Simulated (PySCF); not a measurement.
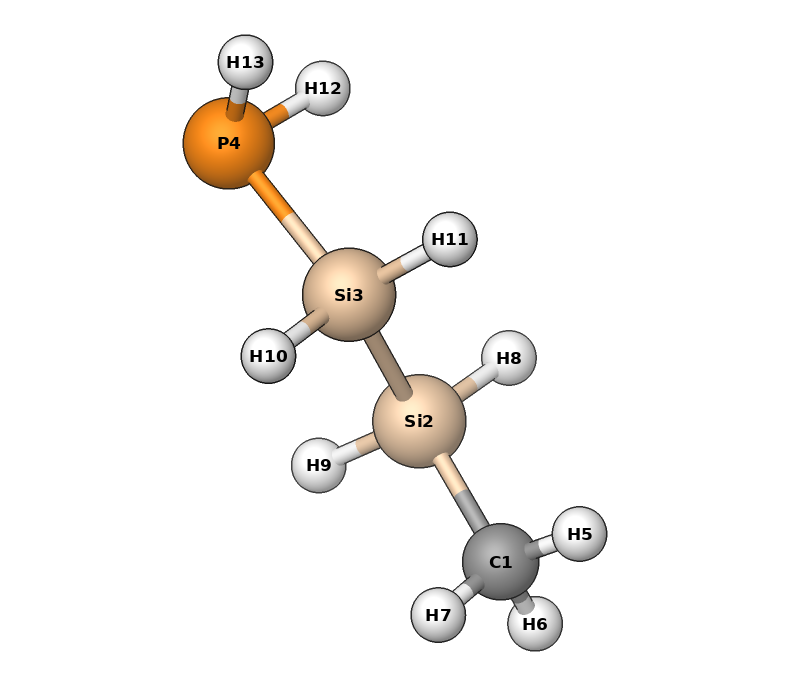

The geometry was computed by an optimisation with GFN2-xTB. No frequency run is at hand to confirm it as a minimum. Properties computed with B3LYP/pcJ-1 indirect spin-spin coupling, non-relativistic, gas phase (PySCF 2.14.0). Isotopes: 13C, 1H, 31P, 29Si.

Give the spin–spin coupling constants of these pairs, with the number of bonds between them: Si3/H11, Si2/H5, Si2/H7, Si2/H6, Si3/H8, Si3/H12, P4/H10, Si2/H13.

| pair | bonds apart | J (Hz) |
| --- | --- | --- |
| Si3, H11 | 1 | −201.3 |
| Si2, H5 | 2 | 5.0 |
| Si2, H7 | 2 | 4.9 |
| Si2, H6 | 2 | 5.6 |
| Si3, H8 | 2 | −13.1 |
| Si3, H12 | 2 | 4.8 |
| P4, H10 | 2 | 35.9 |
| Si2, H13 | 3 | −10.6 |

The geometry is semi-empirical. Around P, Si such bond lengths and angles can be off by a tenth of an ångström or more and by several degrees, and values that hang on the shape move with them.

Run time: the B3LYP/pcJ-1 indirect spin-spin coupling run behind this (13 atoms in its input) took 48 s of wall time on one thread (processor not recorded).
